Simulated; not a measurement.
# Which band structure is which?

SnS₂ and SnSe₂ in single layers of one structure, both calculated with the PBE functional and spin–orbit coupling. They differ in one element alone, S and Se, which stand in one column of the periodic table. Each panel has its zero at its own valence-band top.

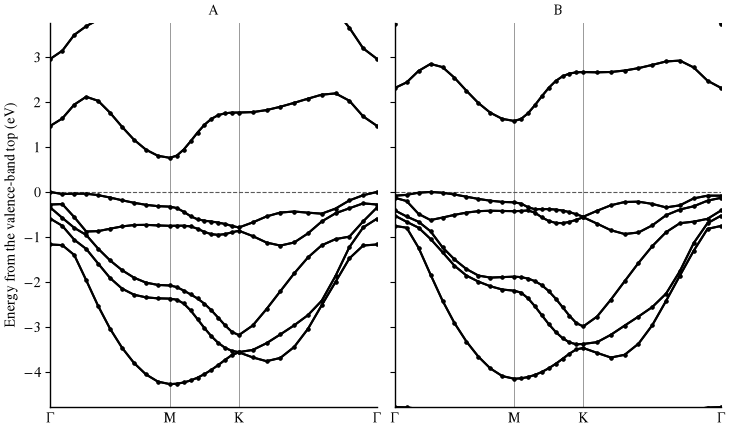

**Which panel shows which compound? The gap falls down the column in these runs.**

A is SnSe₂ and B is SnS₂.

| compound | a (Å) | gap on the path (eV) | kind | valence top | conduction bottom |
| --- | --- | --- | --- | --- | --- |
| SnS₂ | 3.70 | 1.58 | indirect | between Γ and M (about 30 % of the way from Γ) | M |
| SnSe₂ | 3.87 | 0.76 | indirect | Γ | M |

Both gaps are indirect on this path. Spin–orbit coupling is included.

Wall times of the underlying runs (SCF and bands, PBE, spin-orbit, 3 atoms, k-mesh 12×12×1, cutoff 420 eV), on shared hosts:

| formula | hardware | wall time |
| --- | --- | --- |
| SnS2 | 12 threads of Arm Neoverse V2 | 10 s |
| SnSe2 | 12 threads of Intel Xeon 6975P-C (Granite Rapids) | 11 s |
